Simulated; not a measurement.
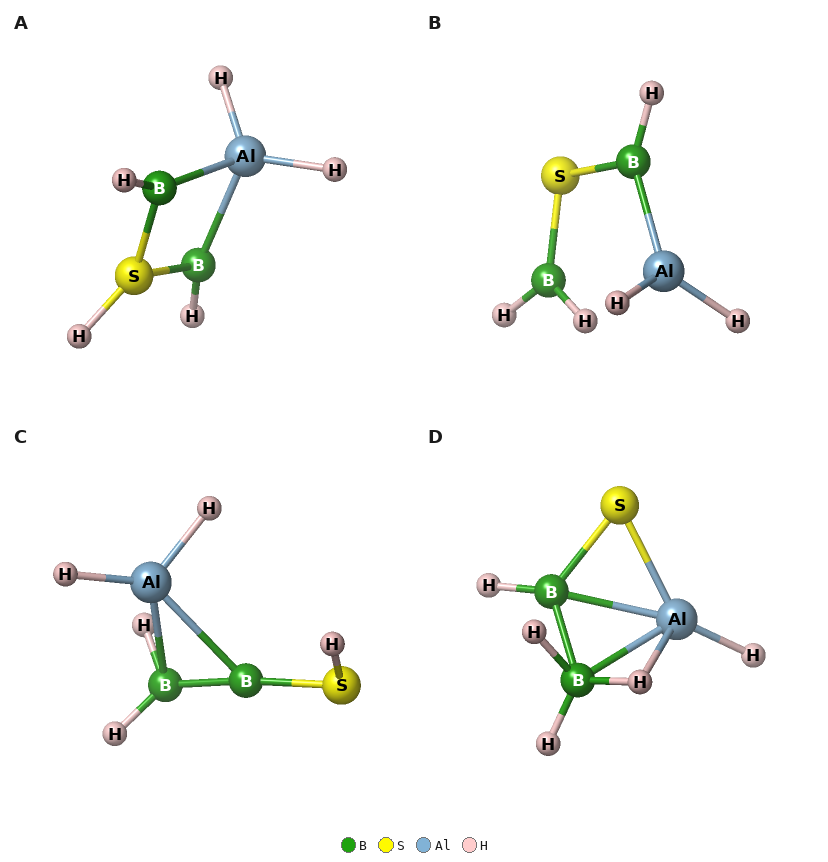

4 stationary structures of one formula. Geometries: PBE-D4/def2-SVP. Electronic energies: PBE-D4/def2-SVP, without zero-point energy. No frequency run is at hand to confirm each as a minimum. Each is one conformer, not always the lowest.

Question: Which structure is the most stable?

Answer: D is lowest; B lies 41.9 kcal/mol above it, C lies 49.9 kcal/mol above it, A lies 95.7 kcal/mol above it.

Timing: 4 timed runs behind this (inputs of 9 atoms) took 13 to 81 s of wall time each, on 2 threads of Arm Neoverse V1. The hosts were shared with other jobs. The program was a development build.
